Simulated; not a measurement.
# Geometry relaxation, with input and output: CH$_{2}$BO$_{2}$ (charge −1)

System: CH$_{2}$BO$_{2}$, charge −1.
Method: RKS PBE-D4/def2-mTZVP.

It belongs to a series of runs on one base structure; here: end point B relaxed.

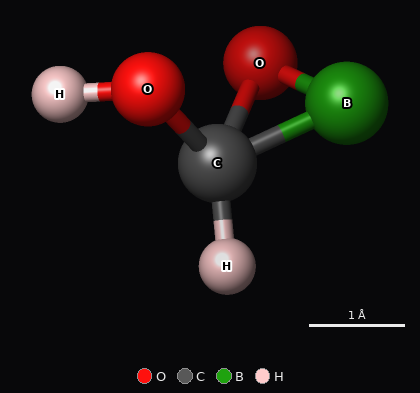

**Figure 1.** The input geometry (ball-and-stick view, seen at a tilt). Bond lengths as drawn: B–C 1.52 Å, B–O 1.33 Å, C–H 1.09 Å, C–O 1.52 to 1.60 Å and H–O 0.96 Å.

### Results in brief

- outcome: converged
- total energy: −5833.7990 eV
- mean-field energy: −5833.6933 eV
- largest force (length of the vector) at the end: 0.015 eV/Å
- hardware: 2 threads of Arm Neoverse V2, 24 GiB of memory available, shared host
- wall time: 8.9 s (CPU time 17 s)
- peak memory: 0.14 GiB

### The input
```yaml
crystal:
  periodic: [false, false, false]
  atoms:
    - { symbol: O, position_ang: [-0.62868, 0.85094, -1.01173] }
    - { symbol: C, position_ang: [-0.73326, -0.12402, 0.14714] }
    - { symbol: B, position_ang: [0.59015, -0.14862, 0.89075] }
    - { symbol: O, position_ang: [0.49028, -1.14009, 0.00481] }
    - { symbol: H, position_ang: [-1.18223, 0.45824, -1.69441] }
    - { symbol: H, position_ang: [-1.55634, -0.05395, 0.85829] }
total_charge: -1
basis:
  gaussian: { orbitals: def2-mTZVP }
hamiltonian:
  xc: pbe
  dispersion: d4
relax:
  f_tol: 0.02
  max_steps: 50
output:
  orbitals: {}
```

Command:
```bash
dft run input.yaml --threads 2 --pin off --max-ram 3072MiB --backend cpu --events-out ev --progress --plain --runs-dir out
```

### The program's output
```
The last accepted step is kept in [file] (removed where the run ends without a failure and the disk answers)
Engine: dft, aarch64-unknown-linux-gnu
Functional definition: PBE
  parameter kappa = 0.804
  parameter beta = 0.06672455060314922
  exchange = pbe_x(kappa = kappa, mu = beta*pi^2/3)
  correlation = pbe_c(beta = beta)
750 factors; their error is unknown
mean field evaluation 1: about -5829.6820 eV, gradient 3.0e1 eV
mean field evaluation 2: about -5806.8062 eV, gradient 7.0e1 eV
mean field evaluation 4: about -5832.1063 eV, gradient 1.3e1 eV
mean field evaluation 8: about -5832.4022 eV, gradient 3.5e-1 eV
mean field evaluation 16: about -5832.3820 eV, gradient 1.6e-4 eV
mean field -5832.38195974 eV, -214.3360836899 hartree, gradient 1.8e-5 eV, S^2 0.000000; 0 other end points of the search recorded, 0 dependent functions left out
the calculation of the forces begins
reference -5832.38199321 eV, -214.3360849199 hartree; 15, 15 occupied and 77, 77 virtual orbitals, 750 factors
relax step   1: F+E_penalty+E_count = -5832.48858491 eV  Δ(F+E_penalty+E_count) = +0.000e0 eV  max|allowed force component| = 3.168e0 eV/Å  Δτ_max = 0.0000 Å  (31 SCF iters, accepted)
these checks for a lower state are left out or cut short: starts, cluster_reference, orbital_swaps, neighbouring_geometries, increment
750 factors; their error is unknown
mean field -5833.27200170 eV, -214.3687921286 hartree, gradient 1.1e-5 eV, S^2 0.000000; 0 other end points of the search recorded, 0 dependent functions left out
the calculation of the forces begins
reference -5833.27203493 eV, -214.3687933499 hartree; 15, 15 occupied and 77, 77 virtual orbitals, 750 factors
relax step   2: F+E_penalty+E_count = -5833.37772448 eV  Δ(F+E_penalty+E_count) = -8.891e-1 eV  max|allowed force component| = 1.869e0 eV/Å  Δτ_max = 0.1821 Å  (37 SCF iters, accepted)
these checks for a lower state are left out or cut short: starts, cluster_reference, orbital_swaps, neighbouring_geometries, increment
750 factors; their error is unknown
mean field evaluation 32: about -5833.5430 eV, gradient 7.9e-5 eV
mean field -5833.54300683 eV, -214.3787513835 hartree, gradient 1.4e-5 eV, S^2 0.000000; 0 other end points of the search recorded, 0 dependent functions left out
the calculation of the forces begins
reference -5833.54303969 eV, -214.3787525910 hartree; 15, 15 occupied and 77, 77 virtual orbitals, 750 factors
relax step   3: F+E_penalty+E_count = -5833.64873138 eV  Δ(F+E_penalty+E_count) = -2.710e-1 eV  max|allowed force component| = 1.910e0 eV/Å  Δτ_max = 0.1949 Å  (36 SCF iters, accepted)
these checks for a lower state are left out or cut short: starts, cluster_reference, orbital_swaps, neighbouring_geometries, increment
750 factors; their error is unknown
mean field -5833.43097813 eV, -214.3746344046 hartree, gradient 1.7e-5 eV, S^2 0.000000; 0 other end points of the search recorded, 0 dependent functions left out
the calculation of the forces begins
reference -5833.43101264 eV, -214.3746356730 hartree; 15, 15 occupied and 77, 77 virtual orbitals, 750 factors
relax step   4: F+E_penalty+E_count = -5833.53613628 eV  Δ(F+E_penalty+E_count) = +1.126e-1 eV  max|allowed force component| = 2.649e0 eV/Å  Δτ_max = 0.1541 Å  (37 SCF iters, rejected (line search))
these checks for a lower state are left out or cut short: starts, cluster_reference, orbital_swaps, neighbouring_geometries, increment
750 factors; their error is unknown
mean field -5833.68509437 eV, -214.3839730044 hartree, gradient 1.5e-5 eV, S^2 0.000000; 0 other end points of the search recorded, 0 dependent functions left out
the calculation of the forces begins
reference -5833.68512816 eV, -214.3839742461 hartree; 15, 15 occupied and 77, 77 virtual orbitals, 750 factors
relax step   5: F+E_penalty+E_count = -5833.79058944 eV  Δ(F+E_penalty+E_count) = -1.419e-1 eV  max|allowed force component| = 1.763e-1 eV/Å  Δτ_max = 0.0750 Å  (31 SCF iters, accepted)
these checks for a lower state are left out or cut short: starts, cluster_reference, orbital_swaps, neighbouring_geometries, increment
750 factors; their error is unknown
mean field -5833.69143814 eV, -214.3842061334 hartree, gradient 1.5e-5 eV, S^2 0.000000; 0 other end points of the search recorded, 0 dependent functions left out
the calculation of the forces begins
reference -5833.69147179 eV, -214.3842073701 hartree; 15, 15 occupied and 77, 77 virtual orbitals, 750 factors
relax step   6: F+E_penalty+E_count = -5833.79701115 eV  Δ(F+E_penalty+E_count) = -6.422e-3 eV  max|allowed force component| = 4.821e-2 eV/Å  Δτ_max = 0.0234 Å  (33 SCF iters, accepted)
these checks for a lower state are left out or cut short: starts, cluster_reference, orbital_swaps, neighbouring_geometries, increment
750 factors; their error is unknown
mean field evaluation 64: about -5833.6927 eV, gradient 1.5e-5 eV
mean field -5833.69269248 eV, -214.3842522299 hartree, gradient 1.5e-5 eV, S^2 0.000000; 0 other end points of the search recorded, 0 dependent functions left out
the calculation of the forces begins
reference -5833.69272609 eV, -214.3842534647 hartree; 15, 15 occupied and 77, 77 virtual orbitals, 750 factors
relax step   7: F+E_penalty+E_count = -5833.79830977 eV  Δ(F+E_penalty+E_count) = -1.299e-3 eV  max|allowed force component| = 2.611e-2 eV/Å  Δτ_max = 0.0213 Å  (32 SCF iters, accepted)
these checks for a lower state are left out or cut short: starts, cluster_reference, orbital_swaps, neighbouring_geometries, increment
750 factors; their error is unknown
mean field -5833.69286623 eV, -214.3842586150 hartree, gradient 1.6e-5 eV, S^2 0.000000; 0 other end points of the search recorded, 0 dependent functions left out
the calculation of the forces begins
reference -5833.69289981 eV, -214.3842598489 hartree; 15, 15 occupied and 77, 77 virtual orbitals, 750 factors
relax step   8: F+E_penalty+E_count = -5833.79851358 eV  Δ(F+E_penalty+E_count) = -2.038e-4 eV  max|allowed force component| = 6.116e-2 eV/Å  Δτ_max = 0.0175 Å  (32 SCF iters, accepted)
these checks for a lower state are left out or cut short: starts, cluster_reference, orbital_swaps, neighbouring_geometries, increment
750 factors; their error is unknown
mean field -5833.69327638 eV, -214.3842736876 hartree, gradient 1.6e-5 eV, S^2 0.000000; 0 other end points of the search recorded, 0 dependent functions left out
the calculation of the forces begins
reference -5833.69330996 eV, -214.3842749217 hartree; 15, 15 occupied and 77, 77 virtual orbitals, 750 factors
relax step   9: F+E_penalty+E_count = -5833.79894302 eV  Δ(F+E_penalty+E_count) = -4.294e-4 eV  max|allowed force component| = 1.217e-2 eV/Å  Δτ_max = 0.0147 Å  (33 SCF iters, accepted)
750 factors; their error is unknown
mean field evaluation 96: about -5833.6933 eV, gradient 1.7e-4 eV
```

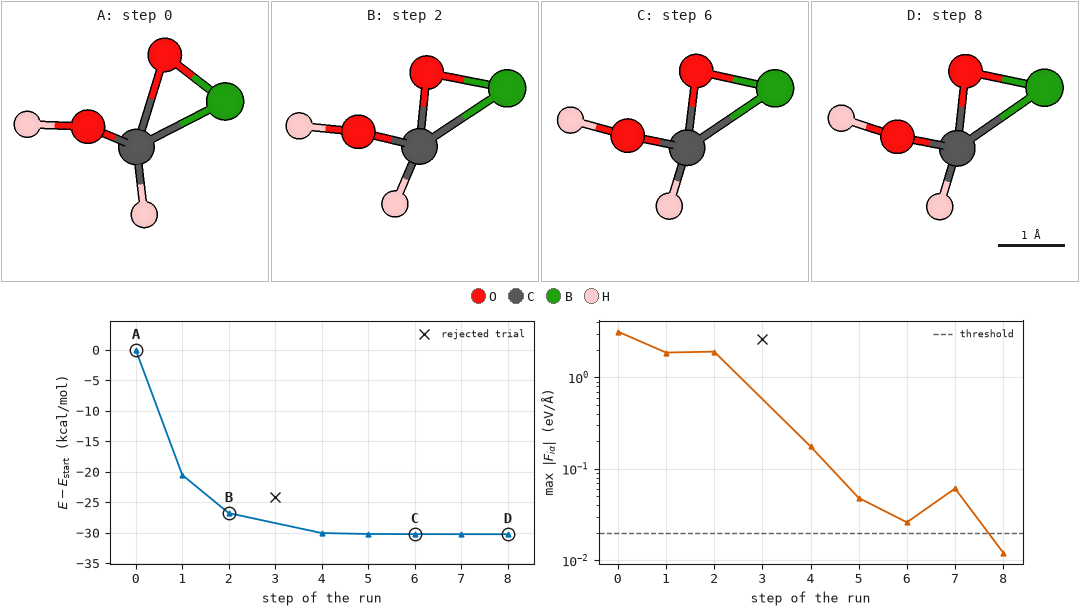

**Figure 2.** Frames of the relaxation (ball-and-stick view, seen at a tilt) above the curves, on which the letters mark them (the first geometry is step 0 here and step 1 in the log).

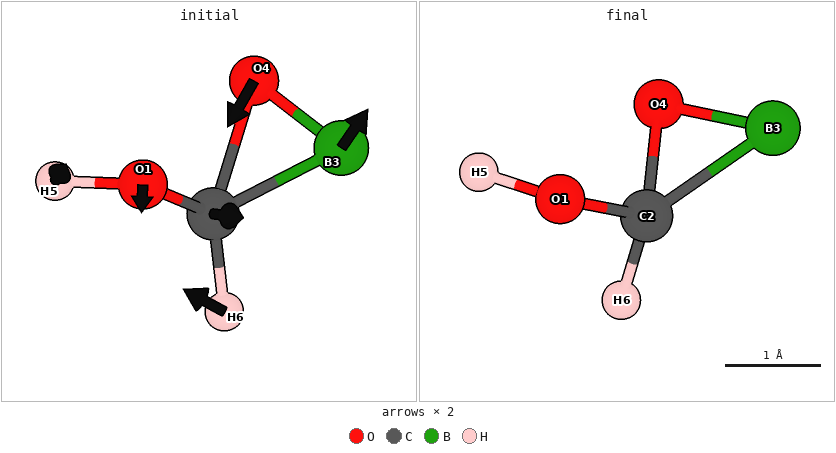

**Figure 3.** Before (left) and after (right) the relaxation, at one scale (ball-and-stick view, seen at a tilt). The black arrows give the displacements, magnified 2 times. After 8 geometry steps the energy has fallen by 30.2 kcal/mol. The largest force component goes from 3.2 to 0.012 eV/Å. The line search rejected the trial step at point 3 (counted from 0) and went back. O4 moves most after the best rigid fit: 0.29 Å. By element the largest moves are O 0.29 Å, H 0.26 Å, C 0.25 Å, B 0.25 Å. Distances before and after: C2–O4 1.597 → 1.450 Å, C2–B3 1.518 → 1.625 Å, O1–C2 1.518 → 1.433 Å, B3–O4 1.333 → 1.412 Å. Among the angles that change: O4–C2–H6 132.7° → 110.9°, B3–C2–H6 109.9° → 127.2°, O1–C2–B3 108.9° → 121.2°. (Atoms are counted from 1 in the order of the input.)

```
mean field -5833.69327638 eV, -214.3842736876 hartree, gradient 1.9e-5 eV, S^2 0.000000; 1 other end points of the search recorded, 0 dependent functions left out
the calculation of the forces begins
reference -5833.69330996 eV, -214.3842749217 hartree; 15, 15 occupied and 77, 77 virtual orbitals, 750 factors
Total energy: -5833.79897660 eV, -214.3881580990 hartree
Atom 0 at    -0.761184     0.899348    -0.941966 Å, force    -0.007413     0.006825    -0.007149 eV/Å
Atom 1 at    -0.613469     0.086826     0.229578 Å, force    -0.005761    -0.006729    -0.011673 eV/Å
Atom 2 at     0.846753    -0.177360     0.892065 Å, force     0.007542    -0.005309     0.006819 eV/Å
Atom 3 at     0.212058    -1.086532     0.017926 Å, force     0.006488     0.001341    -0.002168 eV/Å
Atom 4 at    -1.107137     0.313862    -1.649820 Å, force     0.004661    -0.003185     0.012168 eV/Å
Atom 5 at    -1.597101    -0.193643     0.647067 Å, force    -0.005518     0.007057     0.002004 eV/Å
Dipole moment:    -1.135775    -0.140030    -0.885409 e Å
```

### Trajectory as extended XYZ (Å, eV, eV/Å), 9 frames, from step=1 to step=9
```
6
Properties=species:S:1:pos:R:3:forces:R:3 step=1 energy=-5832.48859
O    -0.6287    0.8509   -1.0117   -0.5508  -0.7630   1.9873
C    -0.7333   -0.1240    0.1471    0.9069   1.0684  -2.7727
B     0.5901   -0.1486    0.8908    3.1677   1.1378   2.1539
O     0.4903   -1.1401    0.0048   -2.4979  -0.4155  -0.2094
H    -1.1822    0.4582   -1.6944   -0.3798  -0.2855  -0.4465
H    -1.5563   -0.0539    0.8583   -0.6462  -0.7422  -0.7126
6
Properties=species:S:1:pos:R:3:forces:R:3 step=2 energy=-5833.37772
O    -0.6731    0.9062   -0.9965   -0.4017  -1.3646   1.0648
C    -0.6467   -0.0110    0.1634    0.6670   0.2819  -0.2303
B     0.7524   -0.1236    0.8792    0.9517   0.0974   0.6993
O     0.3699   -1.2018    0.0892   -1.8687   1.2023  -0.3009
H    -1.2048    0.4320   -1.6636   -0.0432   0.0539  -0.2128
H    -1.6177   -0.1593    0.7231    0.6949  -0.2709  -1.0201
6
Properties=species:S:1:pos:R:3:forces:R:3 step=3 energy=-5833.64873
O    -0.6931    0.8757   -0.9681    0.0175   0.4411  -0.3223
C    -0.5604    0.1256    0.2268   -1.9104  -1.5427   0.0221
B     0.8667   -0.1503    0.9225   -0.2733  -0.8053  -0.4826
O     0.1963   -1.1195    0.0565    0.8461   1.0349   0.6431
H    -1.2179    0.3553   -1.6180    0.1497  -0.0567   0.2093
H    -1.6116   -0.2443    0.5751    1.1704   0.9286  -0.0697
6
Properties=species:S:1:pos:R:3:forces:R:3 step=4 energy=-5833.53614 accepted=F
O    -0.8045    0.8808   -0.9289    0.2482   0.0069  -0.1685
C    -0.6375    0.0105    0.2107    1.6533   2.6495   0.0322
B     0.8914   -0.1748    0.8947   -0.6718   0.5447   0.0723
O     0.1929   -1.0734    0.0901    0.9867  -2.2727  -1.0789
H    -1.1070    0.3816   -1.7217   -0.0398  -0.2703   0.1467
H    -1.5555   -0.1821    0.6500   -2.1766  -0.6581   0.9962
6
Properties=species:S:1:pos:R:3:forces:R:3 step=5 energy=-5833.79059
O    -0.7322    0.8835   -0.9526   -0.0233   0.0009  -0.1474
C    -0.6034    0.0716    0.2190    0.1161  -0.0026   0.0031
B     0.8506   -0.1749    0.9205   -0.1669  -0.0274  -0.1089
O     0.2456   -1.0996    0.0382   -0.1763   0.1516   0.0717
H    -1.1762    0.3451   -1.6482    0.1039   0.0195   0.1557
H    -1.6044   -0.1832    0.6180    0.1465  -0.1421   0.0257
6
Properties=species:S:1:pos:R:3:forces:R:3 step=6 energy=-5833.79701
O    -0.7376    0.8899   -0.9517   -0.0104   0.0217  -0.0148
C    -0.6054    0.0774    0.2208   -0.0017   0.0421   0.0192
B     0.8461   -0.1738    0.9095   -0.0391   0.0015  -0.0099
O     0.2288   -1.0940    0.0344   -0.0268  -0.0129  -0.0221
H    -1.1547    0.3360   -1.6467    0.0298  -0.0296   0.0283
H    -1.5973   -0.1929    0.6285    0.0482  -0.0228  -0.0006
6
Properties=species:S:1:pos:R:3:forces:R:3 step=7 energy=-5833.79831
O    -0.7461    0.8948   -0.9484   -0.0193   0.0107  -0.0139
C    -0.6078    0.0828    0.2235   -0.0095   0.0206   0.0093
B     0.8438   -0.1757    0.9037    0.0123  -0.0028   0.0042
O     0.2203   -1.0900    0.0267    0.0176  -0.0261  -0.0173
H    -1.1363    0.3252   -1.6462    0.0201  -0.0084   0.0109
H    -1.5939   -0.1947    0.6356   -0.0212   0.0060   0.0068
6
Properties=species:S:1:pos:R:3:forces:R:3 step=8 energy=-5833.79851
O    -0.7540    0.8961   -0.9441    0.0167   0.0580   0.0366
C    -0.6117    0.0835    0.2279   -0.0191   0.0133  -0.0119
B     0.8478   -0.1741    0.8936   -0.0002  -0.0077   0.0248
O     0.2150   -1.0900    0.0255    0.0139  -0.0123  -0.0296
H    -1.1194    0.3221   -1.6493   -0.0170  -0.0612  -0.0297
H    -1.5977   -0.1951    0.6413    0.0057   0.0099   0.0099
6
Properties=species:S:1:pos:R:3:forces:R:3 step=9 energy=-5833.79894
O    -0.7612    0.8993   -0.9420   -0.0074   0.0068  -0.0071
C    -0.6135    0.0868    0.2296   -0.0058  -0.0067  -0.0117
B     0.8468   -0.1774    0.8921    0.0075  -0.0053   0.0068
O     0.2121   -1.0865    0.0179    0.0065   0.0013  -0.0022
H    -1.1071    0.3139   -1.6498    0.0047  -0.0032   0.0122
H    -1.5971   -0.1936    0.6471   -0.0055   0.0071   0.0020
```

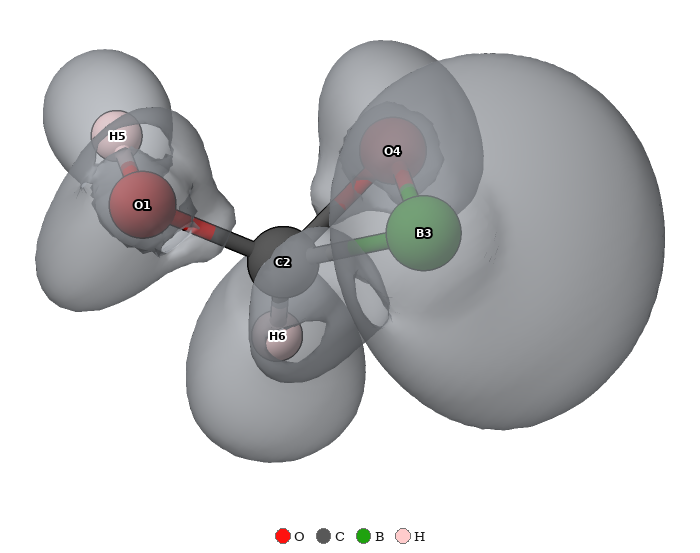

**Figure 4.** Isosurface of the electron localisation function at 0.75 (grey), seen at an oblique angle. Only the valence region is drawn (cores and ρ < 0.01 e/Å³ removed). Values along some short contacts: B–O (1.41 Å): the ELF peaks at about 0.85 between the atoms (a polar covalent bond).

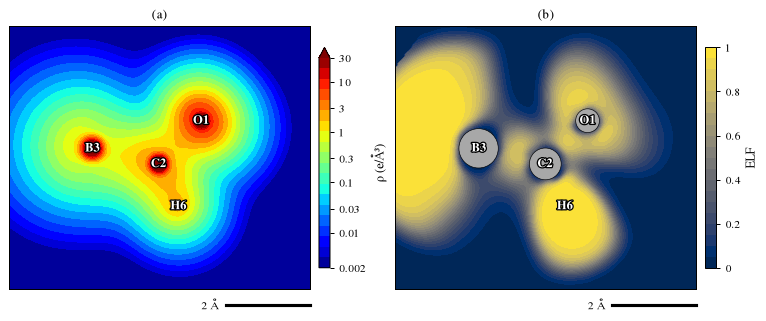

**Figure 5.** (a) electron density; (b) electron localisation function on the plane of atoms O1, C2 and B3. Grey discs, where drawn, cover atomic cores. The section cuts through O, C, B and H sites. C–O (1.43 Å): ρ at the midpoint is about 1.9 e/Å³, with its minimum of 1.6 e/Å³ about 0.5 Å from C; the ELF peaks at about 0.85 between the atoms (a polar covalent bond).
